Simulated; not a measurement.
C$_{2}$H$_{11}$AlOSi$_{2}$: nudged elastic band (part 2 of 2)

Continued. System: C$_{2}$H$_{11}$AlOSi$_{2}$. Method: RKS B3LYP-D4/6-31G. It belongs to a series of runs on one base structure; here: band between the two ends.

Geometry of the input (Å):
```
C  -2.0567  -0.5754  0.7919
O  -0.7547  -1.1606  1.0089
Si 0.5117  -1.1851  -0.2068
C  1.8891  -2.2527  0.5732
Al 1.2022  1.1267  -0.8061
Si -0.4128  2.9942  -0.8030
H  -2.5720  -1.0354  -0.0630
H  -1.9947  0.5090  0.6189
H  -2.6460  -0.7515  1.6943
H  -0.0171  -1.9091  -1.4394
H  2.7142  -2.3924  -0.1340
H  1.4851  -3.2335  0.8435
H  2.2812  -1.7813  1.4792
H  2.7419  1.4229  -1.1833
H  0.0632  4.2272  -1.5278
H  -1.7282  2.5900  -1.4232
H  -0.7254  3.4066  0.6168
```

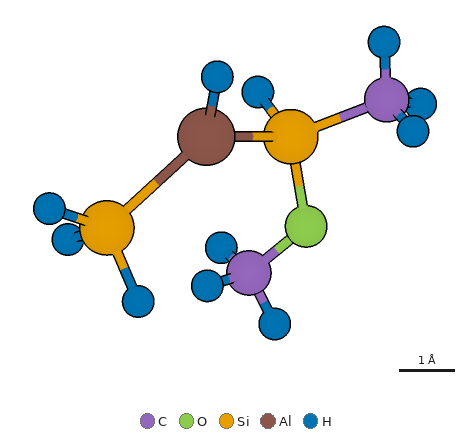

The starting structure (ball-and-stick view, seen at a tilt). Sticks mark near contacts.

Output, continued:
```
NEB iter  45: max|band force component| = 1.202e-1 eV/Å  barrier→ = 1.5856 eV  barrier← = 0.1887 eV  CI = image 4  Δτ_max = 0.0909 Å  (141 SCF iters)
NEB iter  46: max|band force component| = 8.927e-2 eV/Å  barrier→ = 1.5856 eV  barrier← = 0.1887 eV  CI = image 4  Δτ_max = 0.0880 Å  (138 SCF iters)
NEB iter  47: max|band force component| = 7.163e-2 eV/Å  barrier→ = 1.5855 eV  barrier← = 0.1886 eV  CI = image 4  Δτ_max = 0.0827 Å  (132 SCF iters)
NEB iter  48: max|band force component| = 7.906e-2 eV/Å  barrier→ = 1.5853 eV  barrier← = 0.1884 eV  CI = image 4  Δτ_max = 0.0413 Å  (133 SCF iters)
NEB iter  49: max|band force component| = 6.660e-2 eV/Å  barrier→ = 1.5852 eV  barrier← = 0.1883 eV  CI = image 4  Δτ_max = 0.0414 Å  (133 SCF iters)
the calculation of the forces begins
reference -26648.74329251 eV, -979.3232528328 hartree; 36, 36 occupied and 52, 52 virtual orbitals, 1182 factors
1182 factors; integrals over basis functions are off by at most 1.7e-4 eV
mean field -26648.59988107 eV, -979.3179825594 hartree, gradient 1.4e-5 eV, S^2 0.000000; 1 other end points of the search recorded, 0 dependent functions left out
the calculation of the forces begins
reference -26648.60020363 eV, -979.3179944134 hartree; 36, 36 occupied and 52, 52 virtual orbitals, 1182 factors
NEB iter  50: max|band force component| = 4.456e-2 eV/Å  barrier→ = 1.5850 eV  barrier← = 0.1881 eV  CI = image 4  Δτ_max = 0.0000 Å  (272 SCF iters)
```

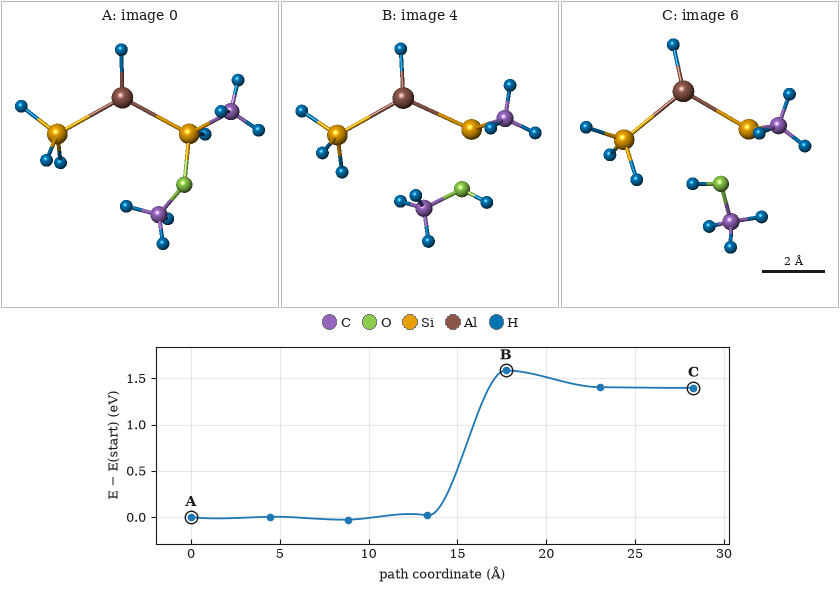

Images of the last band (counted from 0; ball-and-stick, seen at a tilt) above the energy along the path; the line is a cubic interpolation that uses the forces. The highest image is number 4, 1.585 eV above the start and 0.188 eV above the end (the climbing image); the end lies 1.397 eV above the start. The path is 28.29 Å long. The band converged in 50 iterations.

```
Total energy: -26649.26688792 eV, -979.3424946091 hartree
Atom 0 at    -1.842451    -0.446426     0.355026 Å, force    -0.017586     0.010214     0.009194 eV/Å
Atom 1 at    -1.002977    -1.375764    -0.421040 Å, force     0.015274    -0.022383    -0.003087 eV/Å
Atom 2 at     0.913754    -1.097012    -1.139654 Å, force     0.003786    -0.000553    -0.006116 eV/Å
Atom 3 at     1.634402    -2.389664     0.168932 Å, force    -0.000774    -0.004970     0.005093 eV/Å
Atom 4 at     1.446793     1.195437    -0.378114 Å, force     0.001274     0.012869    -0.004546 eV/Å
Atom 5 at    -0.226531     3.029571    -0.170253 Å, force    -0.002709    -0.009170     0.001910 eV/Å
Atom 6 at    -2.855695    -0.848961     0.418977 Å, force     0.001256    -0.000724     0.002386 eV/Å
Atom 7 at    -1.849188     0.490597    -0.196093 Å, force    -0.000523    -0.000965    -0.002600 eV/Å
Atom 8 at    -1.410061    -0.299369     1.347563 Å, force     0.004182    -0.004740    -0.002151 eV/Å
Atom 9 at    -1.218249    -2.315236    -0.278804 Å, force    -0.007480     0.016620    -0.003908 eV/Å
Atom 10 at     2.729156    -2.306467     0.151650 Å, force     0.001084     0.001678    -0.000395 eV/Å
Atom 11 at     1.385468    -3.417264    -0.123041 Å, force     0.000054     0.001756     0.000951 eV/Å
Atom 12 at     1.304790    -2.218086     1.199019 Å, force     0.000020    -0.000635    -0.000698 eV/Å
Atom 13 at     2.972844     1.690299    -0.607029 Å, force     0.003923    -0.003816     0.002684 eV/Å
Atom 14 at    -1.443499     2.792261    -1.043602 Å, force    -0.002574     0.001605     0.003377 eV/Å
Atom 15 at    -0.792022     3.083320     1.236412 Å, force    -0.001033     0.004924     0.000067 eV/Å
Atom 16 at     0.234566     4.432465    -0.479746 Å, force     0.001824    -0.001711    -0.002161 eV/Å
Dipole moment:    -0.801235    -0.801233     0.601490 e Å
this run last wrote the band of iteration 50 to [file]
```

The last band as extended XYZ (Å, eV, eV/Å):
```
17
Properties=species:S:1:pos:R:3:forces:R:3 image=0 energy=-26650.85158
C    -2.0567   -0.5754    0.7919    0.0172  -0.0077   0.0028
O    -0.7547   -1.1606    1.0089   -0.0084   0.0044   0.0019
Si    0.5117   -1.1851   -0.2068    0.0019  -0.0069  -0.0022
C     1.8891   -2.2527    0.5732    0.0003   0.0018   0.0018
Al    1.2022    1.1267   -0.8061    0.0099   0.0001  -0.0010
Si   -0.4128    2.9942   -0.8030    0.0004   0.0014   0.0022
H    -2.5720   -1.0354   -0.0630   -0.0053  -0.0010  -0.0085
H    -1.9947    0.5090    0.6189   -0.0033   0.0061   0.0020
H    -2.6460   -0.7515    1.6943   -0.0026   0.0007   0.0059
H    -0.0171   -1.9091   -1.4394   -0.0003  -0.0007  -0.0004
H     2.7142   -2.3924   -0.1340   -0.0010   0.0004   0.0015
H     1.4851   -3.2335    0.8435   -0.0011   0.0031  -0.0020
H     2.2812   -1.7813    1.4792    0.0021  -0.0015  -0.0005
H     2.7419    1.4229   -1.1833   -0.0044  -0.0026  -0.0005
H     0.0632    4.2272   -1.5278   -0.0106  -0.0071   0.0092
H    -1.7282    2.5900   -1.4232    0.0090   0.0104   0.0035
H    -0.7254    3.4066    0.6168   -0.0036  -0.0011  -0.0156
17
Properties=species:S:1:pos:R:3:forces:R:3 image=1 energy=-26650.84793
C    -2.1753   -0.7339    0.3284    0.0091  -0.0061   0.0085
O    -0.8949   -1.2581    0.7429   -0.0018   0.0034  -0.0077
Si    0.5569   -1.1527   -0.2380    0.0016   0.0043  -0.0057
C     1.8222   -2.2524    0.6767    0.0039   0.0010  -0.0017
Al    1.2772    1.2089   -0.5283   -0.0072  -0.0117   0.0205
Si   -0.3167    3.0953   -0.5024    0.0077   0.0074  -0.0061
H    -2.5141   -1.1891   -0.6134    0.0007   0.0033  -0.0003
H    -2.1495    0.3576    0.1981   -0.0012   0.0024   0.0020
H    -2.8937   -0.9755    1.1148   -0.0032   0.0007  -0.0011
H     0.2666   -1.7814   -1.5959   -0.0017  -0.0072  -0.0006
H     2.7603   -2.3095    0.1134   -0.0032   0.0009   0.0018
H     1.4155   -3.2622    0.7901   -0.0009  -0.0013   0.0009
H     2.0364   -1.8547    1.6731    0.0000  -0.0003  -0.0003
H     2.8483    1.5317   -0.6969   -0.0024   0.0050  -0.0059
H    -1.6634    2.7249   -1.0705    0.0045   0.0002  -0.0035
H    -0.5661    3.5523    0.9159    0.0011  -0.0063  -0.0044
H     0.1715    4.2986   -1.2680   -0.0070   0.0043   0.0035
17
Properties=species:S:1:pos:R:3:forces:R:3 image=2 energy=-26650.87886
C    -2.0617   -1.4624    0.8106   -0.0217  -0.0395   0.0046
O    -1.0191   -0.4768    0.6244   -0.0016   0.0408   0.0297
Si    0.3900   -0.7323   -0.3998    0.0371  -0.0104  -0.0400
C     1.4206   -2.2360    0.2022   -0.0007  -0.0060   0.0095
Al    1.3272    1.5234   -0.0791   -0.0094  -0.0088   0.0288
Si    0.0541    3.5138   -0.7733    0.0038  -0.0003  -0.0024
H    -1.6794   -2.3666    1.3051   -0.0036   0.0075  -0.0016
H    -2.5170   -1.7500   -0.1478    0.0023   0.0035  -0.0022
H    -2.8285   -1.0126    1.4452    0.0001   0.0041  -0.0014
H    -0.0834   -1.0577   -1.8087   -0.0029  -0.0072   0.0021
H     2.3071   -2.3512   -0.4331   -0.0033   0.0005  -0.0101
H     0.8457   -3.1677    0.1539   -0.0042   0.0086  -0.0051
H     1.7574   -2.0915    1.2336    0.0002   0.0054   0.0003
H     2.7342    1.7202    0.6837    0.0029   0.0076  -0.0016
H    -1.1835    3.1892   -1.5662    0.0022  -0.0041  -0.0037
H    -0.3830    4.3314    0.4178    0.0049  -0.0119  -0.0010
H     0.9005    4.4266   -1.6282   -0.0061   0.0102  -0.0060
17
Properties=species:S:1:pos:R:3:forces:R:3 image=3 energy=-26650.83305
C    -1.9790   -0.8325    0.5279   -0.0095  -0.0133   0.0342
O    -1.2415   -1.2643   -0.6356   -0.0355  -0.0255  -0.0180
Si    0.4981   -1.1048   -0.7866    0.0514   0.0130  -0.0245
C     1.3743   -2.2623    0.4766    0.0161   0.0053  -0.0072
Al    1.3011    1.2448   -0.6411    0.0074  -0.0050   0.0441
Si   -0.1601    3.1839   -0.1912   -0.0052  -0.0100  -0.0108
H    -1.5625   -1.2446    1.4598   -0.0162   0.0107  -0.0261
H    -3.0038   -1.1958    0.4178    0.0195   0.0202  -0.0128
H    -2.0003    0.2636    0.6073    0.0089   0.0190   0.0123
H     0.7567   -1.6397   -2.1738   -0.0217  -0.0162   0.0265
H     2.4482   -2.3041    0.2591   -0.0071   0.0033   0.0037
H     0.9639   -3.2746    0.3981    0.0038  -0.0026  -0.0087
H     1.2471   -1.9194    1.5086   -0.0026   0.0007   0.0025
H     2.8778    1.4958   -0.8735   -0.0037   0.0065  -0.0130
H    -1.0315    3.4656   -1.3909   -0.0128   0.0028   0.0013
H    -1.0974    2.9333    0.9651    0.0092  -0.0051  -0.0084
H     0.5899    4.4550    0.1126   -0.0020  -0.0036   0.0050
17
Properties=species:S:1:pos:R:3:forces:R:3 image=4 energy=-26649.26657
C    -1.8425   -0.4464    0.3550   -0.0176   0.0102   0.0092
O    -1.0030   -1.3758   -0.4210    0.0153  -0.0224  -0.0031
Si    0.9138   -1.0970   -1.1397    0.0038  -0.0006  -0.0061
C     1.6344   -2.3897    0.1689   -0.0008  -0.0050   0.0051
Al    1.4468    1.1954   -0.3781    0.0013   0.0129  -0.0045
Si   -0.2265    3.0296   -0.1703   -0.0027  -0.0092   0.0019
H    -2.8557   -0.8490    0.4190    0.0013  -0.0007   0.0024
H    -1.8492    0.4906   -0.1961   -0.0005  -0.0010  -0.0026
H    -1.4101   -0.2994    1.3476    0.0042  -0.0047  -0.0022
H    -1.2182   -2.3152   -0.2788   -0.0075   0.0166  -0.0039
H     2.7292   -2.3065    0.1517    0.0011   0.0017  -0.0004
H     1.3855   -3.4173   -0.1230    0.0001   0.0018   0.0010
H     1.3048   -2.2181    1.1990    0.0000  -0.0006  -0.0007
H     2.9728    1.6903   -0.6070    0.0039  -0.0038   0.0027
H    -1.4435    2.7923   -1.0436   -0.0026   0.0016   0.0034
H    -0.7920    3.0833    1.2364   -0.0010   0.0049   0.0001
H     0.2346    4.4325   -0.4797    0.0018  -0.0017  -0.0022
17
Properties=species:S:1:pos:R:3:forces:R:3 image=5 energy=-26649.44783
C    -1.4867   -0.6427    0.9465    0.0125  -0.0008   0.0234
O    -1.0245   -0.6986   -0.4545   -0.0313   0.0130   0.0222
Si    0.9002   -1.0201   -1.0430   -0.0011   0.0041  -0.0011
C     1.2212   -2.5182    0.1686   -0.0072   0.0024  -0.0002
Al    1.7217    1.1965   -0.3932    0.0072   0.0145  -0.0098
Si   -0.1806    2.8109   -0.6088    0.0116  -0.0165   0.0031
H    -1.1163   -1.5481    1.4198    0.0043  -0.0087  -0.0075
H    -2.5778   -0.6269    0.9570   -0.0039  -0.0048  -0.0056
H    -1.0714    0.2430    1.4343   -0.0026  -0.0014  -0.0007
H    -1.4376    0.0059   -0.9958    0.0205  -0.0029  -0.0281
H     2.2703   -2.8122    0.0330    0.0035  -0.0014   0.0002
H     0.5982   -3.3737   -0.1142   -0.0004  -0.0004   0.0025
H     1.0774   -2.2994    1.2305    0.0004  -0.0011   0.0002
H     3.1949    1.8169   -0.6217    0.0056  -0.0039   0.0015
H    -0.1596    3.8192   -1.7321    0.0026   0.0000  -0.0023
H    -1.4878    2.0454   -0.8375   -0.0121   0.0092   0.0031
H    -0.4604    3.6018    0.6511   -0.0097  -0.0013  -0.0009
17
Properties=species:S:1:pos:R:3:forces:R:3 image=6 energy=-26649.45468
C    -2.1629   -0.9946    0.2474   -0.0039  -0.0028  -0.0011
O    -0.7814   -0.5133    0.3853   -0.0053   0.0006   0.0014
Si    0.7231   -1.2300   -0.8185   -0.0045   0.0028   0.0016
C     1.6694   -2.1405    0.6458   -0.0029   0.0015   0.0030
Al    1.6488    1.0378   -1.1793   -0.0010  -0.0012  -0.0010
Si    0.0026    2.7851   -0.4663    0.0010   0.0040   0.0002
H    -2.0869   -1.9781   -0.2131    0.0012   0.0010  -0.0018
H    -2.7326   -0.3226   -0.3994    0.0023  -0.0028   0.0044
H    -2.6169   -1.0653    1.2380    0.0015   0.0013  -0.0004
H    -0.7321    0.4055    0.7294    0.0043   0.0011  -0.0023
H     2.6841   -2.3827    0.3039    0.0034  -0.0004  -0.0028
H     1.1625   -3.0795    0.8912    0.0011   0.0007  -0.0008
H     1.7506   -1.5331    1.5517    0.0016  -0.0009  -0.0009
H     2.7915    1.5326   -2.2056    0.0023  -0.0007   0.0036
H    -1.0702    3.1646   -1.4627    0.0003   0.0006  -0.0005
H    -0.8248    2.2374    0.7091   -0.0032  -0.0040  -0.0001
H     0.5565    4.0764    0.0833    0.0019  -0.0008  -0.0023
```

Summary:

```json
{"quantity": "outcome", "value": "converged"}
{"quantity": "highest image above the start", "value": "1.585 eV"}
{"quantity": "highest image above the end", "value": "0.188 eV"}
{"quantity": "hardware", "value": "2 threads of Arm Neoverse V2, 24 GiB of memory available, shared host"}
{"quantity": "wall time", "value": "15 min (CPU time 29 min)"}
{"quantity": "peak memory", "value": "0.25 GiB"}
```

Whether the highest image is a saddle point, and of what order, was not checked.
